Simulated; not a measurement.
# Bands of 1T-SnSe₂ monolayer along high-symmetry lines in an electric field

1T-SnSe₂ monolayer, with a = 3.825 Å in the plane. A PBE calculation by the program (a plane-wave cutoff of 420 eV and 12 × 12 × 1 k-points). The field stands at right angles to the layer. Each panel has its zero at its own valence-band top.

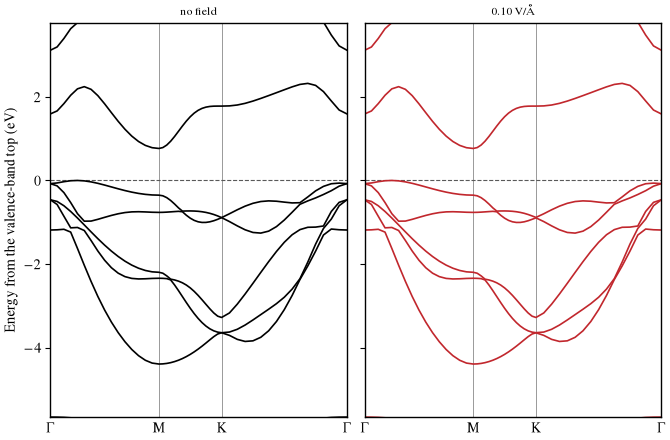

| field | gap on the path (eV) | smallest vertical gap (eV) | valence top | conduction bottom |
| --- | --- | --- | --- | --- |
| no field | 0.77 | 1.12 | between Γ and M (about 25 % of the way from Γ) | M |
| 0.10 V/Å | 0.77 | 1.12 | between Γ and M (about 25 % of the way from Γ) | M |

The gap on this path changes by less than 0.01 eV. Spin–orbit coupling is left out.

Wall times of the underlying runs (PBE-D3(BJ), SnSe2, 3 atoms, k-mesh 12×12×1, cutoff 420 eV), all on 2 threads of Intel Xeon Platinum 8488C (Sapphire Rapids), shared host:

| run | wall time |
| --- | --- |
| SCF, bands and DOS | 9.8 s |
| SCF and bands | 10 s |
